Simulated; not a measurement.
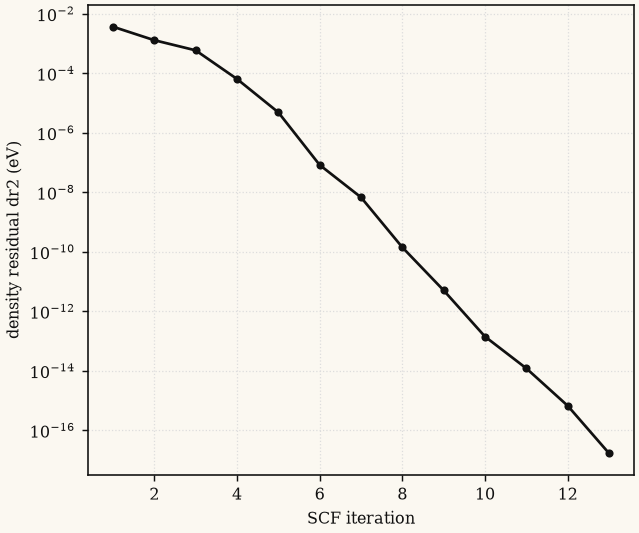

The plot shows the SCF iterations of a calculation: density residual dr2. The starting density is a sum of atomic densities corrected by a trained network.

LuTe$_{2}$ (3 atoms in the cell), run with an electronic-structure code.

```
crystal:
  lattice:
    - [2.08836092389, 1.205715741589, 6.990032427697]
    - [-2.08836092389, 1.205715741589, 6.990032427697]
    - [0.0, -2.411431483129, 6.990032427706]
  atoms:
    - { symbol: Lu, position: [0.0, 0.0, 0.0] }
    - { symbol: Te, position: [0.2479627088, 0.2479627088, 0.2479627088] }
    - { symbol: Te, position: [0.7520372912, 0.7520372912, 0.7520372912] }
basis:
  ecutwfc: 420
  ecutrho_ratio: 4
kpoints:
  mp_grid: { grid: [10, 10, 10] }
hamiltonian:
  xc: pbe
scf:
  occupations: { method: gaussian, width: 0.05 }
  convergence: { dr2_threshold: 1.0e-16 }
  max_iter: 80
output:
  forces: true
  stress: true
```

Run as:
```bash
dft run input.yaml --threads 2 --pin off --max-ram 2662MiB --backend cpu --events-out ev --progress --plain --runs-dir out
```

Was self-consistency reached?

It converged, after 13 iterations. The residual falls at every step.

What is the residual at the start and at the end?

It starts near 4 × 10⁻³ and ends near 2 × 10⁻¹⁷ eV.

Is anything amiss with this input?

The input holds an odd setting (a threshold meant to be out of reach), but it does no harm here.

Cost: the run behind this (3 atoms in its input) took 13 s of wall time on 2 threads of Arm Neoverse V2, with a peak memory of 0.57 GiB. The host was shared, so the time is rough. The program was a development build.
